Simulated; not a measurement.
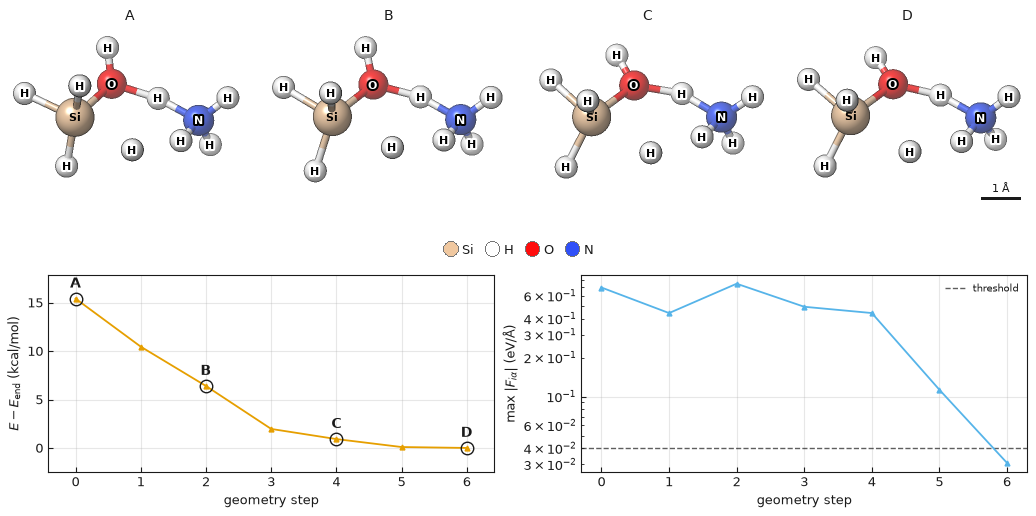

Frames of a constrained relaxation of SiNH$_{9}$O, marked on the history of the run. A ball-and-stick model, seen at a tilt.

The reaction that was planned forms Si1–O7, H6–N9, H2–H8 and breaks Si1–H2, H6–O7, H8–N9 (atoms numbered from 1 in input order).

Theory: RKS PBE0-D4/def2-SVP.

The input:
```yaml
crystal:
  periodic: [false, false, false]
  atoms:
    - {symbol: Si, position_ang: [-1.110000, 0.134100, -1.075900]}
    - {symbol: H, position_ang: [0.701300, -0.062700, -1.359100]}
    - {symbol: H, position_ang: [-1.154300, -1.278400, -1.502400]}
    - {symbol: H, position_ang: [-2.613400, 0.287000, -1.014600]}
    - {symbol: H, position_ang: [-0.839200, 1.559700, -1.302200]}
    - {symbol: H, position_ang: [0.319700, 0.001700, 0.986100]}
    - {symbol: O, position_ang: [-0.910100, 0.052600, 0.684900]}
    - {symbol: H, position_ang: [1.537700, -0.035600, -0.101600]}
    - {symbol: N, position_ang: [1.545000, -0.010800, 0.961800]}
    - {symbol: H, position_ang: [-1.426000, -0.661000, 1.051500]}
    - {symbol: H, position_ang: [1.986300, -0.828500, 1.361800]}
    - {symbol: H, position_ang: [1.963000, 0.841800, 1.309600]}
basis:
  gaussian: {orbitals: def2-SVP}
hamiltonian: {xc: pbe0, dispersion: d4}
relax: {f_tol: 0.04, max_steps: 150, escape_saddle: false, constraints: [{distance: [0, 6]}, {distance: [5, 8]}, {distance: [1, 7]}, {distance: [0, 1]}, {distance: [5, 6]}, {distance: [7, 8]}]}
```

Run as
```bash
dft run in.yaml --threads 4 --pin off --events-out ev --progress --plain --max-ram 9574MiB
```

### What happens along the run?

After 6 geometry steps the energy has fallen by 15.4 kcal/mol. The largest force component left free by the constraints goes from 0.69 to 0.031 eV/Å. The largest move after the best rigid fit is that of H5, 0.64 Å. By element the largest moves are H 0.64 Å, O 0.18 Å, N 0.15 Å, Si 0.07 Å. Among the contacts that change: Si1–H4 1.512 → 1.551 Å, Si1–H5 1.469 → 1.502 Å, Si1–H3 1.476 → 1.502 Å, O7–H10 0.954 → 0.967 Å. Among the angles between lasting bonds that change: H3–Si1–H5 152.9° → 114.1°, H5–Si1–O7 100.2° → 123.0°, H3–Si1–O7 104.3° → 121.4°. From step 0 to 2: H5 moves most (0.38 Å), energy −9.02 kcal/mol. From step 2 to 4: H10 moves most (0.37 Å), energy −5.48 kcal/mol. From step 4 to 6: H atoms move most (0.15 Å), energy −0.91 kcal/mol.

| step | E − E(0), kcal/mol | largest force component, eV/Å |
| --- | --- | --- |
| 0 | 0.00 | 0.6946 |
| 1 | -4.96 | 0.4412 |
| 2 | -9.02 | 0.7434 |
| 3 | -13.45 | 0.4935 |
| 4 | -14.50 | 0.4413 |
| 5 | -15.32 | 0.1129 |
| 6 | -15.41 | 0.0308 |

Run time: the PBE0-D4/def2-SVP run behind this (12 atoms in its input) took 3.5 s of wall time on 4 threads of AMD EPYC 9R45. The host was shared, and the program was a development build.
